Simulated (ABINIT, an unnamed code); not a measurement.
**PtSe2 (Fm-3m): zone-centre phonons**

Which modes does PtSe2 (Fm-3m) have at the zone centre?

Main program and level: ABINIT 10.8.3; DFT LDA, scalar-relativistic, plane waves, JTH PAW pseudopotentials.

The structure was built from a prototype and need not be the compound's stable phase.

## (1) The structure

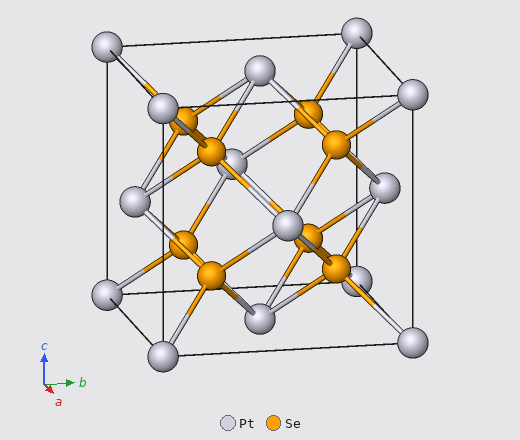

Start, viewed slightly off an axis; platinum light grey, selenium orange. This picture shows the conventional cell, with its axes. Some periodic images of atoms are drawn too.

## (2) Relaxation

The harmonic expansion needs vanishing forces, and a free crystal bears no stress, so cell and atoms are brought to rest. Stress is more sensitive to the basis than forces are: the last 3 Ha under the cutoff are smoothed with ecutsm.

The starting cell comes from a relaxation made beforehand in the unnamed code (LDA, PAW).

relax.abi reads:

```
# relaxation
ionmov 2
optcell 2
dilatmx 1.08
ntime 40
tolmxf 1.0d-05
tolvrs 1.0d-14
prtwf 0
prtden 0
chksymtnons 0

# basis, mesh and filling
ecut 24.0
ecutsm 3.0
pawecutdg 48.0
ngkpt 10 10 10
nshiftk 1
shiftk 0.0 0.0 0.0
istwfk *1
occopt 7
tsmear 0.01
nband 18
nstep 100
diemac 1000000.0
prtebands 0
prtgsr 0

# cell and atoms
acell 8.228029586 8.228029586 8.228029586
rprim 
    0.0 0.7071067812 0.7071067812
    0.7071067812 0.0 0.7071067812
    0.7071067812 0.7071067812 0.0
ntypat 2
znucl 78 34
natom 3
typat 1 2 2
xred 
    0.0 0.0 0.0
    0.25 0.25 0.25
    0.75 0.75 0.75
pp_dirpath "./pseudo"
pseudos "Pt.xml, Se.xml"
```

On the command line:

```
$ OMP_NUM_THREADS=1 mpirun -n 4 abinit relax.abi > relax.log
```

Numbers of over 12 decimals in the logs are rounded to 6 here.

relax.abo, the main output file:

```text
[banners, grids, parts of the stress and lines that vanish by symmetry left out]
- input  file    -> relax.abi
- output file    -> relax.abo
- root for input  files -> relaxi
[...]
Symmetries : space group Fm -3 m (#225); Bravais cF (face-center cubic)
[...]
mpw =        2812          nfft =       64000          nkpt =          47
[...]
== DATASET  1 ==================================================================
[...]
cutoff_energies: {ecut:  24.0, pawecutdg:  48.0, }
[...]
ETOT  1  -46.411906181440    -4.641E+01 1.013E-01 2.897E+01
 ETOT  2  -46.650025286171    -2.381E-01 1.667E-02 5.431E+01
 ETOT  3  -46.521077335418     1.289E-01 5.646E-03 3.802E+00
 ETOT  4  -46.532272887884    -1.120E-02 2.208E-03 1.140E-01
 ETOT  5  -46.532819380268    -5.465E-04 3.098E-03 1.489E-01
[...]
At SCF step   29       nres2   =  6.16E-16 < tolvrs=  1.00E-14 =>converged.
[...]
sigma(1 1)= -9.94333090E-06  sigma(3 2)=  0.00000000E+00
  sigma(2 2)= -9.94333090E-06  sigma(3 1)=  0.00000000E+00
  sigma(3 3)= -9.94333090E-06  sigma(2 1)=  0.00000000E+00
[...]
convergence: {deltae:  1.066E-13, res2:  6.162E-16, residm:  1.267E-05, diffor: null, }
etotal    :  -4.65328751E+01
[...]
ETOT  1  -46.532882342290    -4.653E+01 2.618E-05 3.028E-03
[...]
At SCF step   20       nres2   =  2.44E-15 < tolvrs=  1.00E-14 =>converged.
[...]
sigma(1 1)= -5.87909630E-06  sigma(3 2)=  0.00000000E+00
  sigma(2 2)= -5.87909630E-06  sigma(3 1)=  0.00000000E+00
  sigma(3 3)= -5.87909630E-06  sigma(2 1)=  0.00000000E+00
[...]
convergence: {deltae: -6.253E-13, res2:  2.441E-15, residm:  4.997E-06, diffor: null, }
etotal    :  -4.65328779E+01
[...]
ETOT  1  -46.532888757701    -4.653E+01 3.670E-06 6.373E-03
[...]
ETOT 18  -46.532879417794    -1.492E-13 1.804E-06 1.708E-13
 ETOT 19  -46.532879417795    -1.222E-12 9.302E-07 5.151E-15
 At SCF step   19       nres2   =  5.15E-15 < tolvrs=  1.00E-14 =>converged.
[...]
sigma(1 1)= -1.95159251E-08  sigma(3 2)=  0.00000000E+00
  sigma(2 2)= -1.95159251E-08  sigma(3 1)=  0.00000000E+00
  sigma(3 3)= -1.95159251E-08  sigma(2 1)=  0.00000000E+00
[...]
convergence: {deltae: -1.222E-12, res2:  5.151E-15, residm:  9.302E-07, diffor: null, }
etotal    :  -4.65328794E+01
[...]
At Broyd/MD step   3, gradients are converged :
[...]
sigma(1 1)= -1.95159251E-08  sigma(3 2)=  0.00000000E+00
  sigma(2 2)= -1.95159251E-08  sigma(3 1)=  0.00000000E+00
  sigma(3 3)= -1.95159251E-08  sigma(2 1)=  0.00000000E+00
[...]
- sigma(1 1)= -5.74178340E-04  sigma(3 2)=  0.00000000E+00
- sigma(2 2)= -5.74178340E-04  sigma(3 1)=  0.00000000E+00
- sigma(3 3)= -5.74178340E-04  sigma(2 1)=  0.00000000E+00
[...]
fcart     -0.0000000000E+00 -0.0000000000E+00 -0.0000000000E+00
           strten     -1.9515925110E-08 -1.9515925114E-08 -1.9515925119E-08
================================================================================

[key lines of the parts left out:]
pressure_GPa:   5.7418E-04
Total energy DC (eV): -6.32865986407938E+05
```

Wall time 1.9 min (4 MPI ranks of Arm Neoverse V2, shared host); 7.4 min of CPU time.

Little changed from the start: no atom moved by 0.005 Å and no cell edge by 0.1 %.

Numbers from this step:

```
volume per atom   : 19.50 Å³
pressure          : 5.74e-4 GPa
gap on the k-mesh : 0 eV
```

The volume changes by +0.2 % from the cell with which this run began.

## (3) Self-consistent run for the response

First-order wavefunctions inherit every error of the ground state, hence the very tight tolvrs. ecutsm is kept as in the relaxation, so that the cell stays at rest. Occupations are smeared.

gs.abi reads:

```
# ground state
tolvrs 1.0d-16
prtden 1
prtwf 1

# basis, mesh and filling
ecut 24.0
ecutsm 3.0
pawecutdg 48.0
ngkpt 10 10 10
nshiftk 1
shiftk 0.0 0.0 0.0
istwfk *1
occopt 7
tsmear 0.01
nband 18
nstep 100
diemac 1000000.0
prtebands 0
prtgsr 0

# cell and atoms
acell 8.234042221 8.234042221 8.234042221
rprim 
    0.0 0.7071067812 0.7071067812
    0.7071067812 0.0 0.7071067812
    0.7071067812 0.7071067812 0.0
ntypat 2
znucl 78 34
natom 3
typat 1 2 2
xred 
    0.0 0.0 0.0
    0.25 0.25 0.25
    0.75 0.75 0.75
pp_dirpath "./pseudo"
pseudos "Pt.xml, Se.xml"
```

On the command line:

```
$ OMP_NUM_THREADS=1 mpirun -n 4 abinit gs.abi > gs.log
```

gs.abo, the main output file:

```text
[banners, grids, parts of the stress and lines that vanish by symmetry left out]
- input  file    -> gs.abi
- output file    -> gs.abo
- root for input  files -> gsi
[...]
Symmetries : space group Fm -3 m (#225); Bravais cF (face-center cubic)
[...]
mpw =        2252          nfft =       64000          nkpt =          47
[...]
== DATASET  1 ==================================================================
[...]
cutoff_energies: {ecut:  24.0, pawecutdg:  48.0, }
[...]
ETOT  1  -46.418461120133    -4.642E+01 1.012E-01 2.084E+01
 ETOT  2  -46.648690923111    -2.302E-01 2.050E-02 3.909E+01
 ETOT  3  -46.521242133756     1.274E-01 5.761E-03 2.680E+00
 ETOT  4  -46.532302514079    -1.106E-02 3.486E-03 7.693E-02
 ETOT  5  -46.532831071886    -5.286E-04 4.717E-03 1.098E-01
[...]
ETOT 24  -46.532879219706     1.023E-12 1.061E-05 1.685E-16
 ETOT 25  -46.532879219705     4.405E-13 1.917E-05 1.533E-18
 At SCF step   25       nres2   =  1.53E-18 < tolvrs=  1.00E-16 =>converged.
[...]
sigma(1 1)= -3.94665528E-08  sigma(3 2)=  0.00000000E+00
  sigma(2 2)= -3.94665528E-08  sigma(3 1)=  0.00000000E+00
  sigma(3 3)= -3.94665528E-08  sigma(2 1)=  0.00000000E+00
[...]
convergence: {deltae:  4.405E-13, res2:  1.533E-18, residm:  1.917E-05, diffor: null, }
etotal    :  -4.65328792E+01
[...]
sigma(1 1)= -3.94665528E-08  sigma(3 2)=  0.00000000E+00
  sigma(2 2)= -3.94665528E-08  sigma(3 1)=  0.00000000E+00
  sigma(3 3)= -3.94665528E-08  sigma(2 1)=  0.00000000E+00
[...]
- sigma(1 1)= -1.16114607E-03  sigma(3 2)=  0.00000000E+00
- sigma(2 2)= -1.16114607E-03  sigma(3 1)=  0.00000000E+00
- sigma(3 3)= -1.16114607E-03  sigma(2 1)=  0.00000000E+00
[...]
fcart      5.2689960958E-32 -5.2689960958E-32  5.2689960958E-32
           strten     -3.9466552752E-08 -3.9466552759E-08 -3.9466552752E-08
================================================================================

[key lines of the parts left out:]
pressure_GPa:   1.1611E-03
Total energy DC (eV): -6.32865986402548E+05
```

It took 38 s on 4 MPI ranks; 2.5 min of CPU time.

Read from the output:

| Item | Value |
| --- | --- |
| pressure | 0.001161 GPa |

The cell stands at 0.0012 GPa, close enough for phonons.

## (4) Linear response at Γ

At q = 0 one unit cell holds all displacements. The response is solved for single atoms along the cell's directions, and symmetry skips those that follow from others. The crystal is treated as a metal, which screens a static field, so no field response is asked.

dfpt_gamma.abi reads:

```

# common to the responses
getwfk_filepath "gso_WFK"
kptopt 2
nqpt 1
qpt 0.0 0.0 0.0
asr 0
chneut 0

# displacements
rfphon 1
rfatpol 1 3
rfdir 1 1 1
tolvrs 1.0d-10
prtwf 0

# basis, mesh and filling
ecut 24.0
ecutsm 3.0
pawecutdg 48.0
ngkpt 10 10 10
nshiftk 1
shiftk 0.0 0.0 0.0
istwfk *1
occopt 7
tsmear 0.01
nband 18
nstep 100
diemac 1000000.0
prtebands 0
prtgsr 0

# cell and atoms
acell 8.234042221 8.234042221 8.234042221
rprim 
    0.0 0.7071067812 0.7071067812
    0.7071067812 0.0 0.7071067812
    0.7071067812 0.7071067812 0.0
ntypat 2
znucl 78 34
natom 3
typat 1 2 2
xred 
    0.0 0.0 0.0
    0.25 0.25 0.25
    0.75 0.75 0.75
pp_dirpath "./pseudo"
pseudos "Pt.xml, Se.xml"
```

On the command line:

```
$ OMP_NUM_THREADS=1 mpirun -n 4 abinit dfpt_gamma.abi > dfpt_gamma.log
```

dfpt_gamma.abo, the main output file:

```text
[banners, grids, parts of the stress and lines that vanish by symmetry left out]
- input  file    -> dfpt_gamma.abi
- output file    -> dfpt_gamma.abo
- root for input  files -> dfpt_gammai
- root for output files -> dfpt_gammao

-   ./pseudo/Pt.xml
-   ./pseudo/Se.xml
 Symmetries : space group Fm -3 m (#225); Bravais cF (face-center cubic)
================================================================================
 Values of the parameters that define the memory need of the present run (RF).
     intxc =       0      iscf =       7    lmnmax =      18     lnmax =       6
     mgfft =      40  mpssoang =       3    mqgrid =    3001     natom =       3
  nloc_mem =       2    nspden =       1   nspinor =       1    nsppol =       1
      nsym =      48    n1xccc =       1    ntypat =       2    occopt =       7
   xclevel =       1
-    mband =          18        mffmem =           1         mkmem =         126
-   mkqmem =         126        mk1mem =         126           mpw =        2252
      nfft =       64000          nkpt =         504
- my_mband =          18
Pmy_natom=         1
================================================================================
================================================================================

--------------------------------------------------------------------------------
------------- Echo of variables that govern the present computation ------------
--------------------------------------------------------------------------------
-
- outvars: echo of selected default values
-   iomode0 =  0 , fftalg0 =312 , wfoptalg0 = 10
-
- outvars: echo of global parameters not present in the input file
-  max_nthreads =    1
-
 -outvars: echo values of preprocessed input variables
 [... echo left out ...]
================================================================================

 chkinp: Checking input parameters for consistency.

[...]
== DATASET  1 ==================================================================
-   mpi_nproc: 4, omp_nthreads: 1 (-1 if OMP is not activated)

--- !DatasetInfo
iteration_state: {dtset: 1, }
dimensions: {natom: 3, nkpt: 504, mband: 18, nsppol: 1, nspinor: 1, nspden: 1, mpw: 2252, }
cutoff_energies: {ecut:  24.0, pawecutdg:  48.0, }
electrons: {nelect:   2.20000000E+01, charge:   0.00000000E+00, occopt:   7.00000000E+00, tsmear:   1.00000000E-02, }
meta: {optdriver: 1, rfphon: 1, }
...

 mkfilename: getwfk from: gso_WFK

 Real(R)+Recip(G) space primitive vectors, cartesian coordinates (Bohr,Bohr^-1):
 R(1)=  0.0000000  5.8223471  5.8223471  G(1)= -0.0858760  0.0858760  0.0858760
 R(2)=  5.8223471  0.0000000  5.8223471  G(2)=  0.0858760 -0.0858760  0.0858760
 R(3)=  5.8223471  5.8223471  0.0000000  G(3)=  0.0858760  0.0858760 -0.0858760
 Unit cell volume ucvol=  3.9475194E+02 bohr^3
 Angles (23,13,12)=  6.00000000E+01  6.00000000E+01  6.00000000E+01 degrees
 setup1 : take into account q-point for computing boxcut.

 Coarse grid specifications (used for wave-functions):

 getcut: wavevector=  0.0000  0.0000  0.0000  ngfft=  40  40  40
         ecut(hartree)=     24.000   => boxcut(ratio)=   2.20281

 getcut : COMMENT -
  Note that boxcut > 2.2 ; recall that boxcut=Gcut(box)/Gcut(sphere) = 2
  is sufficient for exact treatment of convolution.
  Such a large boxcut is a waste : you could raise ecut
  e.g. ecut=   29.114113 Hartrees makes boxcut=2

 Fine grid specifications (used for densities):

 getcut: wavevector=  0.0000  0.0000  0.0000  ngfft=  54  54  54
         ecut(hartree)=     48.000   => boxcut(ratio)=   2.10351

--- Pseudopotential description ------------------------------------------------
- pspini: atom type   1  psp file is ./pseudo/Pt.xml

- pspini: atom type   2  psp file is ./pseudo/Se.xml

   2.02733377E+03                                ecore*ucvol(ha*bohr**3)
--------------------------------------------------------------------------------

 ==>  initialize data related to q vector <==

 The list of irreducible perturbations for this q vector is:
    1)    idir= 1    ipert=   1
    2)    idir= 1    ipert=   2

[...]
The perturbation idir=   2  ipert=   1 is
 symmetric of a previously calculated perturbation.
 So, its SCF calculation is not needed.

 The perturbation idir=   3  ipert=   1 is
 symmetric of a previously calculated perturbation.
 So, its SCF calculation is not needed.

 The perturbation idir=   2  ipert=   2 is
 symmetric of a previously calculated perturbation.
 So, its SCF calculation is not needed.

 The perturbation idir=   3  ipert=   2 is
 symmetric of a previously calculated perturbation.
 So, its SCF calculation is not needed.

 The perturbation idir=   1  ipert=   3 is
 symmetric of a previously calculated perturbation.
 So, its SCF calculation is not needed.

 The perturbation idir=   2  ipert=   3 is
 symmetric of a previously calculated perturbation.
 So, its SCF calculation is not needed.

 The perturbation idir=   3  ipert=   3 is
 symmetric of a previously calculated perturbation.
 So, its SCF calculation is not needed.

--------------------------------------------------------------------------------
 Perturbation wavevector (in red.coord.)   0.000000  0.000000  0.000000
 Perturbation : displacement of atom   1   along direction   1
 Found     4 symmetries that leave the perturbation invariant.

[...]
dfpt_looppert : total number of electrons, from k and k+q
  fully or partially occupied states are    2.200000E+01 and    2.200000E+01.
 Initialisation of the first-order wave-functions :
  ireadwf=   0

--- !BeginCycle
iteration_state: {dtset: 1, }
solver: {iscf: 7, nstep: 100, nline: 4, wfoptalg: 10, }
tolerances: {tolvrs: 1.00E-10, }
...

     iter   2DEtotal(Ha)        deltaE(Ha) residm    vres2
-ETOT  1   486.25717512354     -7.646E+02 3.232E+00 4.203E+06
 ETOT  2   44.150961434852     -4.421E+02 7.641E-01 3.665E+05
 ETOT  3  0.415644     -4.374E+01 4.318E-01 1.647E+03
 ETOT  4  4.34669550746793E-02 -3.722E-01 2.621E-02 3.365E+02
 ETOT  5 -2.99607196541096E-03 -4.646E-02 7.003E-03 4.222E+01
[...]
At SCF step   19       vres2   =  5.11E-12 < tolvrs=  1.00E-10 =>converged.
[...]
Mean square residual over all n,k,spin=   79.917E-16; max=  11.654E-12

 Fourteen components of 2nd-order total energy (hartree) are
 1,2,3: 0th-order hamiltonian combined with 1st-order wavefunctions
     kin0=   1.65507123E+03 eigvalue=  -2.15649524E+01  local=  -8.68756603E+02
 4,5,6: 1st-order hamiltonian combined with 1st and 0th-order wfs
 loc psp =  -5.02965416E+02  Hartree=   3.98279019E+02     xc=  -3.10496119E+01
 note that "loc psp" includes a xc core correction that could be resolved
 7,8,9: eventually, occupation + non-local contributions
    edocc=   3.28456953E+01     enl0=   5.53810071E+02   enl1=  -2.46656416E+03
 10: eventually, PAW "on-site" Hxc contribution: epaw1=   3.96811647E-02
 1-10 gives the relaxation energy (to be shifted if some occ is /=2.0)
   erelax=  -1.25085505E+03
 11,12,13 Non-relaxation  contributions : frozen-wavefunctions and Ewald
 fr.local=   6.10327027E+02 fr.nonlo=   5.51844313E+02  Ewald=   8.63319924E+01
 14,15 Frozen wf xc core corrections (1) and (2)
 frxc 1  =  -8.06886171E-01  frxc 2 =   3.14961525E+00
 16 Contribution from 1st-order change of wavefunctions overlap
 eovl1 =   2.33909795E+02
 Resulting in :
 2DEtotal=   -0.8987244160E-02 Ha. Also 2DEtotal=   -0.244555372120E+00 eV
    (2DErelax=   -1.2508550487E+03 Ha. 2DEnonrelax=    1.2508460615E+03 Ha)
    (  non-var. 2DEtotal :   -8.9311443554E-03 Ha)

[...]
Perturbation wavevector (in red.coord.)   0.000000  0.000000  0.000000
 Perturbation : displacement of atom   2   along direction   1
 Found     2 symmetries that leave the perturbation invariant.

--------------------------------------------------------------------------------

--------------------------------------------------------------------------------

 dfpt_looppert : total number of electrons, from k and k+q
  fully or partially occupied states are    2.200000E+01 and    2.200000E+01.
 Initialisation of the first-order wave-functions :
  ireadwf=   0

--- !BeginCycle
iteration_state: {dtset: 1, }
solver: {iscf: 7, nstep: 100, nline: 4, wfoptalg: 10, }
tolerances: {tolvrs: 1.00E-10, }
...

     iter   2DEtotal(Ha)        deltaE(Ha) residm    vres2
-ETOT  1   107.46602073033     -9.716E+01 4.170E+00 8.682E+05
[...]
ETOT 15  0.952504     -1.518E-11 5.715E-09 3.790E-10
 ETOT 16  0.952504      1.194E-11 1.334E-09 6.286E-11

 At SCF step   16       vres2   =  6.29E-11 < tolvrs=  1.00E-10 =>converged.
[...]
Mean square residual over all n,k,spin=   12.247E-13; max=  13.339E-10

 Fourteen components of 2nd-order total energy (hartree) are
 1,2,3: 0th-order hamiltonian combined with 1st-order wavefunctions
     kin0=   1.46293534E+02 eigvalue=   7.45559765E-01  local=  -6.40694972E+01
 4,5,6: 1st-order hamiltonian combined with 1st and 0th-order wfs
 loc psp =  -3.48414088E+02  Hartree=   7.97240010E+01     xc=  -2.54975247E+01
 note that "loc psp" includes a xc core correction that could be resolved
 7,8,9: eventually, occupation + non-local contributions
    edocc=   3.22373991E+01     enl0=  -5.93700860E+00   enl1=  -1.89674618E+01
 10: eventually, PAW "on-site" Hxc contribution: epaw1=   2.14380540E-01
 1-10 gives the relaxation energy (to be shifted if some occ is /=2.0)
   erelax=  -2.03670707E+02
 11,12,13 Non-relaxation  contributions : frozen-wavefunctions and Ewald
 fr.local=   7.24912431E+01 fr.nonlo=   4.69563679E+01  Ewald=   6.90655939E+01
 14,15 Frozen wf xc core corrections (1) and (2)
 frxc 1  =  -1.69245639E+02  frxc 2 =   1.85355645E+02
 16 Contribution from 1st-order change of wavefunctions overlap
 eovl1 =  -1.99799833E+01
 Resulting in :
 2DEtotal=    0.9525043563E+00 Ha. Also 2DEtotal=    0.259189639394E+02 eV
    (2DErelax=   -2.0367070677E+02 Ha. 2DEnonrelax=    2.0462321113E+02 Ha)
    (  non-var. 2DEtotal :    9.5245272421E-01 Ha)

[...]
---- first-order wavefunction calculations are completed ----

 ==> Compute Derivative Database <==

 [... matrices left out ...]
  Phonon wavevector (reduced coordinates) :  0.00000  0.00000  0.00000
 Phonon energies in Hartree :
  -2.887231E-05 -2.887231E-05 -2.887231E-05 -5.811569E-06 -5.811568E-06
  -5.811568E-06  4.423663E-04  4.423663E-04  4.423663E-04
 Phonon frequencies in cm-1    :
- -6.336740E+00 -6.336740E+00 -6.336740E+00 -1.275492E+00 -1.275492E+00
- -1.275492E+00  9.708819E+01  9.708819E+01  9.708819E+01

== END DATASET(S) ==============================================================
================================================================================

 -outvars: echo values of variables after computation
            acell      8.2340422210E+00  8.2340422210E+00  8.2340422210E+00 Bohr
           etotal      9.5250435627E-01
            fcart      0.0000000000E+00  0.0000000000E+00  0.0000000000E+00
           strten      0.0000000000E+00  0.0000000000E+00  0.0000000000E+00
================================================================================
```

Wall time 5.3 min (4 MPI ranks).

Read from the output:

| Quantity | Value |
| --- | --- |
| largest acoustic frequency at the zone centre before the sum rule | -1.28 cm⁻¹ |
| highest optical zone-centre mode (no LO-TO term) | 97.09 cm⁻¹ |
| lowest optical zone-centre mode | -6.34 cm⁻¹ |

The acoustic modes at Γ come out as far as 1.3 cm⁻¹ from zero, where they should vanish, a small numerical error.

(Part 1 of 2 ends here.)

[Host names and launcher messages were left out of these logs when they were recorded.]

[Logs are printed without paths, hosts, clocks, repeated set-up lines and the standing remarks that a program may print on its own settings, such as how far it seeks lower states.]

[Hosts, paths, dates, database ids (printed as entryN), source tags and the programs' standing remarks are cut or masked in the printed files.]
